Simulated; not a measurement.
```yaml
atoms:
  - { symbol: Si, position_ang: [-0.4471, 0.2404, 0.4626] }
  - { symbol: H, position_ang: [0.1242, -1.3268, 1.0081] }
  - { symbol: C, position_ang: [0.4502, 0.3413, -0.9917] }
  - { symbol: H, position_ang: [0.5184, -1.0688, 0.1773] }
  - { symbol: F, position_ang: [-0.0275, 0.9578, 1.7989] }
  - { symbol: F, position_ang: [-1.9594, -0.1901, 0.5268] }
  - { symbol: H, position_ang: [-0.0172, 0.1139, -1.9434] }
  - { symbol: H, position_ang: [1.3583, 0.9324, -1.0386] }
```

A transition-state structure; geometry: PBE0-D4/def2-TZVP.

These are results of RKS PBE0-D4/def2-TZVPP, not measurements.

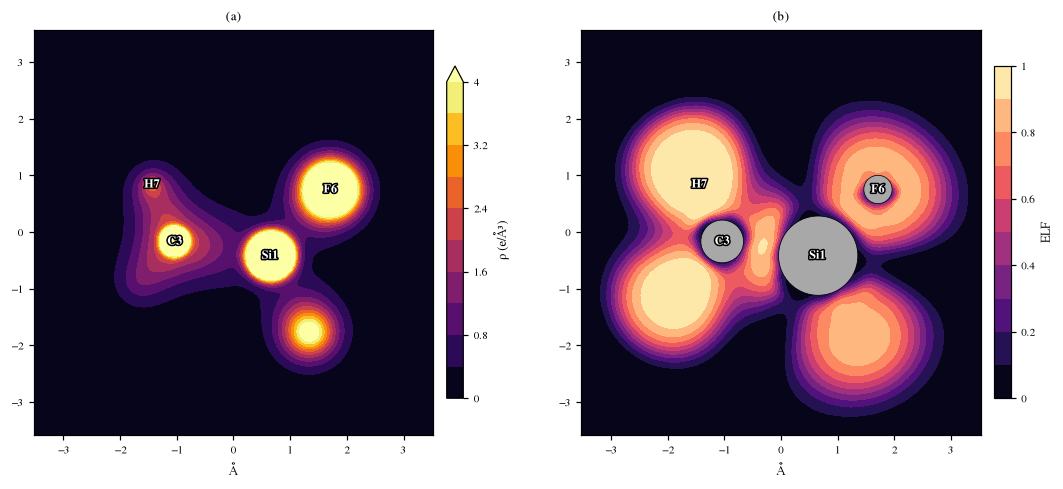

CH₃F₂Si···H. (a) electron density; (b) ELF on the plane of atoms Si1, C3 and H7. Grey discs cover the atomic cores in the ELF map.

Interpret the plot.

Answer. The section cuts through Si, C, F and H sites.
Si–F (1.57 Å): ρ is about 1.2 e/Å³ halfway; the ELF peaks at about 0.85 in the valence shell of F, 0.6 Å from its nucleus, and is about 0.40 at the midpoint.
C–Si (1.71 Å): ρ is about 1.2 e/Å³ halfway; the ELF peaks at about 0.90 between the atoms, as expected for localised, covalent bonding.
C–H (1.08 Å): ρ is about 2 e/Å³ halfway; the ELF climbs to about 1 towards the hydrogen, as it does in any bond to H (an ordinary covalent bond to hydrogen).
The ELF also peaks beside F5 and F6, away from the bonds: lone-pair regions.

The PBE0-D4/def2-TZVPP run behind this (8 atoms in its input) took 1.4 s of wall time on 2 threads of AMD EPYC 9R45. The command was `dft run in.yaml --threads 2 --pin off --events-out ev --progress --plain --max-ram 4352MiB`. The host was shared, and the program was a development build.
